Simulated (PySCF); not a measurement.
**EPR calculation, with input and output: C8H6F**

C8H6F, multiplicity 2, computed with UKS B3LYP, pcH-1 on C F H, non-relativistic, mean-field spin-orbit, GIAO (PySCF 2.14.0).

It belongs to a series of runs on one base structure; here: H removed from sp2 C.

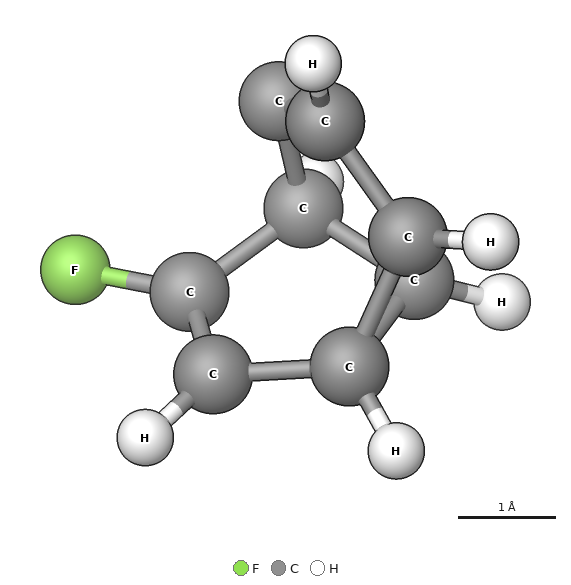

**Figure 1.** The input geometry (ball-and-stick view, seen at a tilt). Bond lengths as drawn: C–C 1.32 to 1.55 Å, C–F 1.34 Å and C–H 1.07 to 1.09 Å.

Input:
```
{"job": {"kind": "epr", "basis": "pcH-1"}, "charge": 0, "multiplicity": 2}
F     -2.129643     1.930367     0.088208
C     -1.340145     0.861689    -0.065850
C     -1.433996    -0.291000     0.598531
C     -0.356052    -1.183783     0.163236
C      1.119121    -0.739593     0.296689
C      1.425046     0.596047     0.858207
C      0.843553     1.505066     0.098771
C     -0.103916     0.944011    -0.922457
C      0.349334    -0.524356    -0.985246
H     -2.173128    -0.550062     1.332751
H     -0.517450    -2.251506     0.196847
H      1.853076    -1.526009     0.394309
H      2.068169     0.746791     1.702776
H     -0.194515     1.489531    -1.856319
H      0.586132    -0.999203    -1.922365
```

The first line tells a small driver script what to run in PySCF; the rest is the geometry in Å.

Launched with:
```bash
OMP_NUM_THREADS=1 python <driver script> task.json out
```

Output:
```
UKS, coarse grid
  cycle   1  E = -408.07063853  |g| = 4.05e-01
  cycle   2  E = -408.00934197  |g| = 5.78e-01
  cycle   3  E = -408.13345764  |g| = 1.15e-01
  cycle   4  E = -408.13924717  |g| = 5.88e-02
  cycle   5  E = -408.14095479  |g| = 1.51e-02
  cycle   6  E = -408.14107524  |g| = 6.66e-03
  cycle   7  E = -408.14111486  |g| = 2.29e-03
  cycle   8  E = -408.14112830  |g| = 1.37e-03
  cycle   9  E = -408.14113262  |g| = 7.48e-04
UKS, final grid
  cycle   1  E = -408.14111331  |g| = 8.97e-04
  cycle   2  E = -408.14111317  |g| = 1.34e-03
  cycle   3  E = -408.14111408  |g| = 1.95e-04
  cycle   4  E = -408.14111419  |g| = 1.95e-04
  cycle   5  E = -408.14111427  |g| = 5.22e-05
  cycle   6  E = -408.14111427  |g| = 1.54e-05
E = -408.14111427 Eh   <S^2> = 0.7590 (exact 0.7500)
g shifts (ppm)      1          2          3
  rmc          -165       -165       -165
  gc             19         20         -7
  oz_so        -474         23        301
  total        -620       -122        129
hyperfine (MHz)  atom isotope    a_iso     a_fc   dipolar eigenvalues
    0   19F       7.33       7.33     -6.97     -5.48     12.45
    1   13C       1.97       1.97     -1.49     -0.94      2.43
    2   13C       2.90       2.90     -1.08     -0.08      1.16
    3   13C      -4.52      -4.52     -2.82     -0.06      2.88
    4   13C      70.55      70.55     -6.69     -6.05     12.75
    5   13C      29.13      29.13    -20.97      1.03     19.94
    6   13C     383.62     383.62    -78.41    -57.67    136.08
    7   13C      42.41      42.41     -8.21     -7.11     15.32
    8   13C      50.91      50.91     -5.19     -4.69      9.88
    9    1H      -0.43      -0.43     -1.39     -0.99      2.38
   10    1H      17.62      17.62     -1.45     -0.64      2.09
   11    1H       6.34       6.34     -4.04     -1.57      5.61
   12    1H      35.43      35.43     -6.74     -4.74     11.47
   13    1H       6.36       6.36     -7.19     -5.39     12.58
   14    1H      10.29      10.29     -3.49     -1.31      4.80
```

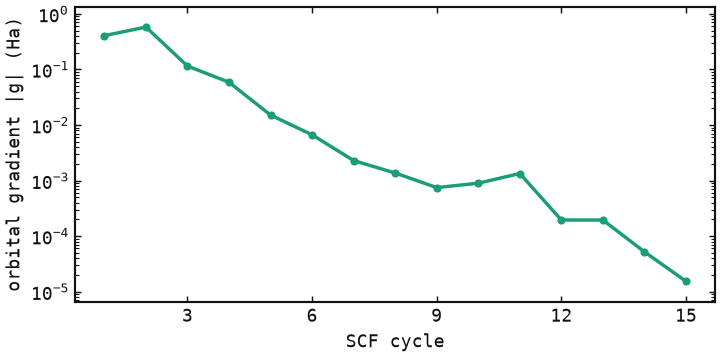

**Figure 2.** Convergence of the self-consistent field: orbital gradient |g| against the SCF cycle. All cycles printed in the log are drawn one after another.

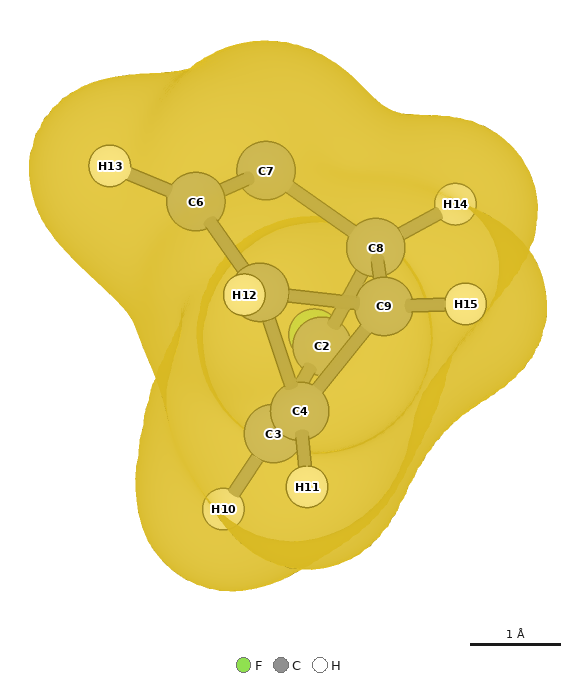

**Figure 3.** Isosurface of the total electron density at 0.05 e/Å³ (yellow), seen at an oblique angle. At this value the surface is in one piece. On the grid the lowest density along these lines, outside the cores, is 2.4 e/Å³ (C–C, 1.32 Å), 1.8 e/Å³ (C–F, 1.34 Å), 1.9 e/Å³ (C–H, 1.07 Å) and 1.8 e/Å³ (C–C, 1.47 Å).

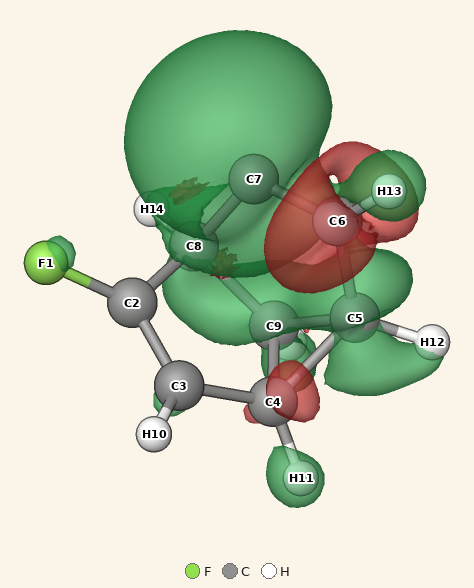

**Figure 4.** Isosurfaces of the spin density at +0.006 (green) and −0.006 e/Å³ (red), seen at a tilt. The unpaired spin (1 electron) lies mostly on C7 (about 0.8) and C8 (about 0.1), in electrons by Hirshfeld's partition.

Results in brief:

```tsv
quantity	value
outcome	converged
total energy	−408.141114 hartree
⟨S²⟩	0.759
isotropic g	2.0021
hardware	1 CPU thread, shared host
wall time	72 s
peak memory	1.1 GiB
```

Hardware: one thread of Arm Neoverse V2. The machine was shared with other jobs.
